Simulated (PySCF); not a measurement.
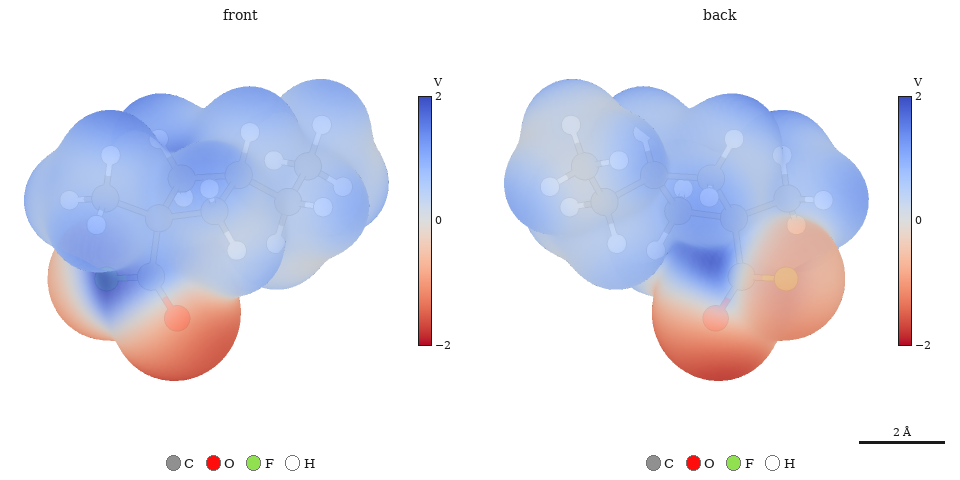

C8H13FO. The electrostatic potential painted on the density surface at 0.004 e/bohr³, seen from the front and from behind; the colour scale runs from red (negative) to blue (positive).

Geometry: GFN2-xTB.

All numbers below come from PySCF, PBE0/pcSseg-1, SCF density, gas phase, non-relativistic.

```xyz
23

C     2.9954    0.4979   -0.0302
C     1.8920   -0.5503   -0.1160
C     0.6678   -0.1642    0.7031
C    -0.1953    0.9576    0.0951
C    -1.3521   -0.0530   -0.1187
C    -2.6787    0.3148    0.5357
C    -1.5526   -0.3251   -1.5725
O    -1.3017   -1.2823   -2.2160
F    -2.0873    0.7680   -2.2045
C    -0.5177   -1.1417    0.5802
H     3.8486    0.1981   -0.6331
H     3.3279    0.6210    0.9984
H     2.6434    1.4613   -0.3919
H     2.2715   -1.5069    0.2510
H     1.5963   -0.6890   -1.1583
H     0.9668    0.0316    1.7344
H    -0.4559    1.7570    0.7849
H     0.2007    1.3961   -0.8190
H    -3.3747   -0.5201    0.4758
H    -3.1230    1.1772    0.0431
H    -2.5152    0.5573    1.5829
H    -0.9383   -1.4664    1.5289
H    -0.3226   -2.0121   -0.0432
```

Q: Which sites attract a positive test charge, and which a negative one?

A: A positive charge is drawn to the negative regions and a negative charge to the positive ones. The most negative region (about −1.6 V, or −37 kcal/mol for a unit charge) lies over O8, the most positive (about +1.7 V, or +39 kcal/mol for a unit charge) over the π face of C7. O8 is a likely acceptor of a hydrogen bond.

Cost: the PBE0/pcSseg-1 NMR shielding run behind this (23 atoms in its input) took 59 s on one thread of Arm Neoverse V2, with a peak memory of 1.1 GiB. The host was shared, so the time is rough.
